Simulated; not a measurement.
**Run report: Si5H12, single-point calculation**

- system: Si5H12, multiplicity 3
- method: revPBE/6-31G*, UKS

The run did not end well. The geometry is that of the parent species in another charge or spin state. The geometry comes from this level: PBE0-D4/def2-TZVP.

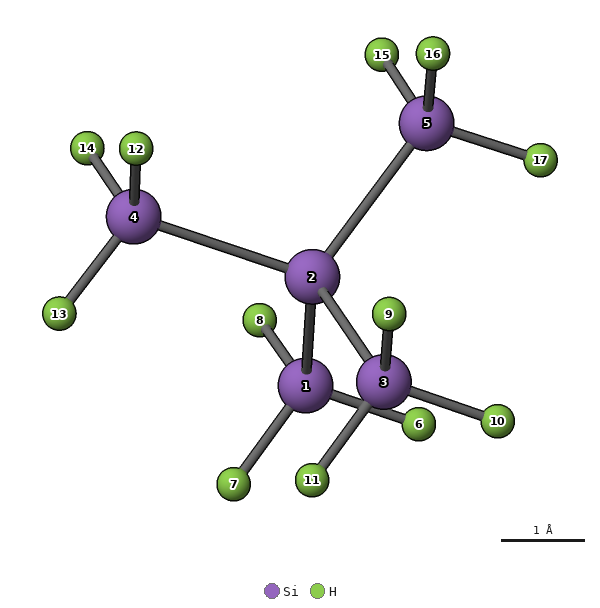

Fig. 1: The input geometry (ball-and-stick view, seen at a tilt; atoms are numbered from 1 in the order of the input). Bond lengths as drawn: H–Si 1.49 Å and Si–Si 2.34 Å.

## Input file
```yaml
basis:
  gaussian: {orbitals: 6-31G_st_-spherical.json}
crystal:
  periodic: [false, false, false]
  atoms:
    - symbol: Si
      position_ang: [-0.373100, 1.166600, -1.986100]
    - symbol: Si
      position_ang: [-0.001900, -0.001100, 0.002500]
    - symbol: Si
      position_ang: [2.215500, 0.293800, 0.674300]
    - symbol: Si
      position_ang: [-0.416100, -2.274200, -0.339800]
    - symbol: Si
      position_ang: [-1.431100, 0.812800, 1.661200]
    - symbol: H
      position_ang: [-0.119200, 2.618800, -1.784800]
    - symbol: H
      position_ang: [0.535400, 0.667300, -3.053500]
    - symbol: H
      position_ang: [-1.780200, 0.986300, -2.434900]
    - symbol: H
      position_ang: [2.471100, -0.440400, 1.942900]
    - symbol: H
      position_ang: [2.498300, 1.738000, 0.893800]
    - symbol: H
      position_ang: [3.142700, -0.220400, -0.369500]
    - symbol: H
      position_ang: [-0.165900, -3.037900, 0.912300]
    - symbol: H
      position_ang: [0.474100, -2.804800, -1.407600]
    - symbol: H
      position_ang: [-1.830700, -2.482700, -0.751100]
    - symbol: H
      position_ang: [-2.850200, 0.623200, 1.256500]
    - symbol: H
      position_ang: [-1.199600, 0.090200, 2.941100]
    - symbol: H
      position_ang: [-1.188300, 2.264000, 1.882700]
magnetization: {spin_polarized: true, initial_magnetization: 2}
output: {orbitals: {seedname: orbitals}}
accuracy: high
hamiltonian: {xc: {name: revPBE}}
total_charge: 0
```

Run on 1 thread of Arm Neoverse V2, 24 GiB of memory available, shared host.

Launched with:
```bash
dft run job.yaml --threads 1 --pin off --max-ram 3480MiB --events-out events.jsonl --progress --plain --runs-dir runs
```

## The program's output
```
Functional definition: revPBE
  name "revPBE"
  parameter kappa = 1.245
  parameter beta = 0.06672455060314922
  exchange = pbe_x(kappa = kappa, mu = beta*pi^2/3)
  correlation = pbe_c(beta = beta)
2681 factors; integrals over basis functions are off by at most 6.5e-9 eV
mean field evaluation 1: about -39564.9282 eV, gradient 1.3e1 eV
mean field evaluation 2: about -39562.9422 eV, gradient 1.8e1 eV
mean field evaluation 4: about -39565.4777 eV, gradient 9.1e0 eV
mean field evaluation 8: about -39566.7732 eV, gradient 1.5e0 eV
mean field evaluation 16: about -39566.7862 eV, gradient 1.5e-1 eV
mean field evaluation 32: about -39566.7887 eV, gradient 1.5e-3 eV
mean field evaluation 64: about -39566.1235 eV, gradient 4.0e0 eV
mean field evaluation 96: about -39566.7830 eV, gradient 1.8e-1 eV
mean field evaluation 128: about -39566.5990 eV, gradient 1.2e0 eV
mean field evaluation 160: about -39566.7766 eV, gradient 1.4e-1 eV
mean field evaluation 192: about -39566.7859 eV, gradient 3.7e-2 eV
```

## Outcome

```tsv
quantity	value
outcome	stopped at the time limit
wall time	8 min
peak memory	0.62 GiB
```

The run was cut off by its time limit, so the output is incomplete.
